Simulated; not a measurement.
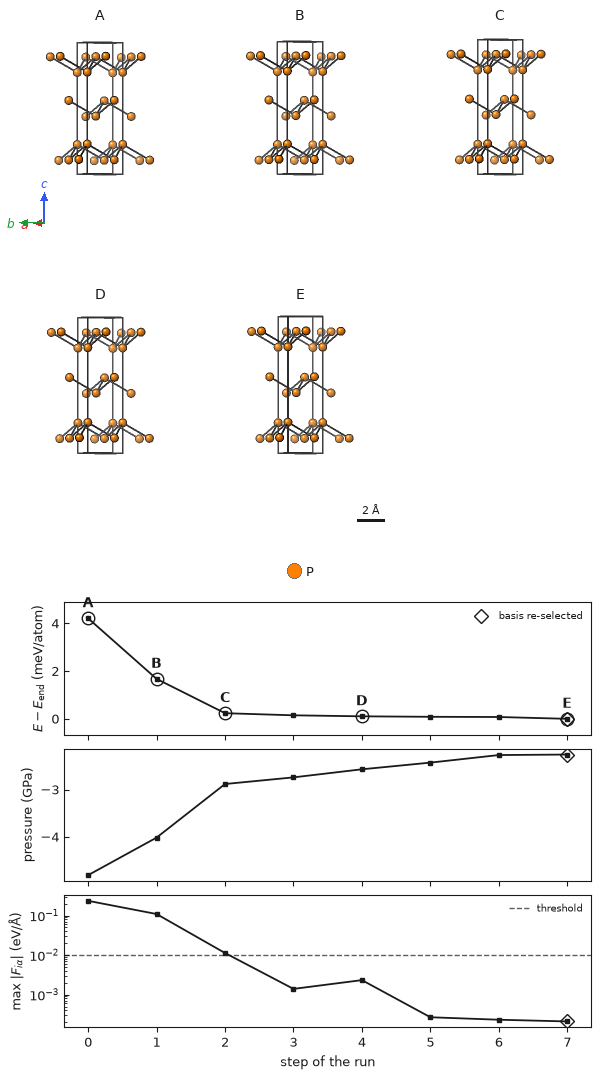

Frames of a relaxation of a crystal of P (a generated structure, set up in R-3m), marked on the history of the run. The picture is a ball-and-stick view of the conventional cell (3 times the calculation's cell), seen from a free direction. Lengths and directions refer to the drawn axes.

Theory: DFT PBE, scalar-relativistic, plane waves, PAW.

Input file:
```yaml
crystal:
  lattice:
    - [1.7736635056, 1.0240251024, 3.2520240607]
    - [-1.7736635056, 1.0240251024, 3.2520240607]
    - [0.0, -2.0480502048, 3.2520240607]
  atoms:
    - { symbol: P, position: [0.2261943963, 0.2261943963, 0.2261943963] }
    - { symbol: P, position: [0.7738056037, 0.7738056037, 0.7738056037] }
basis:
  ecutwfc: 420
kpoints:
  mp_grid: { grid: [18, 18, 18] }
hamiltonian:
  xc: pbe
scf:
  occupations: { method: gaussian, width: 0.1 }
output:
  forces: true
  stress: true
  eigenvalues: true
relax:
  adjacent_minimum: "off"
  f_tol: 0.01
  max_steps: 30
  cell: { stress_tol: 0.1, fix: [volume] }
```

Run as
```bash
dft run input.yaml --threads 1 --pin off --max-ram 2560MiB --backend cpu --events-out ev --progress --plain --runs-dir out
```

### What happens along the run?

The largest moves relative to the cell, 0.024 Å, are those of P1 and P2. P1 goes along −c. The drawn cell changes at constant volume: a = b 3.547 → 3.480 Å (−1.9 %), c 9.756 → 10.139 Å (+3.9 %). Some distances before and after: P1–P2 2.354 → 2.319 Å. The space group stays R-3m (No. 166). The energy falls by 4.2 meV per atom in 6 accepted moves (7 points after the start). The largest force component goes from 0.24 to 0.00021 eV/Å. The pressure goes from −4.81 to −2.26 GPa. The SCF was repeated once at an unchanged geometry on a basis and grid sized afresh for the cell, which shifted the energy by 0.1 meV per atom at most. From step 0 to 1: energy −2.5 meV per atom. From step 1 to 2: energy −1.4 meV per atom. From step 2 to 4: energy −0.1 meV per atom. From step 4 to 7: energy −0.1 meV per atom.

Timing: the PBE fixed-volume relaxation behind this (2 atoms in its input) needed 2 min on one thread of Arm Neoverse V1, with a peak memory of 0.49 GiB. The host was shared, and the program was a development build.
